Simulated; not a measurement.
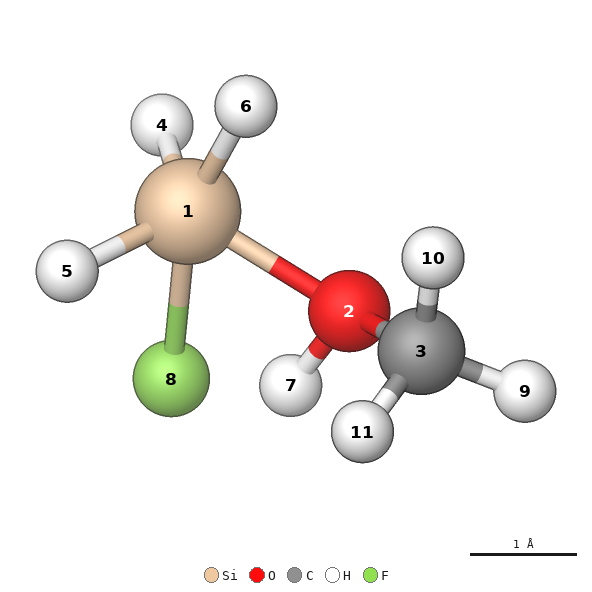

Orthographic view with a scale bar. The computed structure is the end point of a PBE0-D4/def2-TZVP saddle-point search.

Write Cartesian coordinates in Å in the frame of the picture: x to the right, y up, z towards the viewer, origin at the mean of the atomic positions.

```xyz
11
CH7FOSi
Si  -0.99   0.77  -0.40
O    0.54  -0.17  -0.39
C    1.23  -0.55   0.79
H   -1.24   1.59  -1.60
H   -2.14   0.21   0.35
H   -0.44   1.77   0.59
H   -0.02  -0.88  -1.03
F   -1.15  -0.81  -1.58
H    2.21  -0.93   0.52
H    1.34   0.33   1.42
H    0.67  -1.32   1.34
```

Cost: the run behind this (11 atoms in its input) took 12 s (wall time) on 4 threads (processor not recorded). The program was a development build.
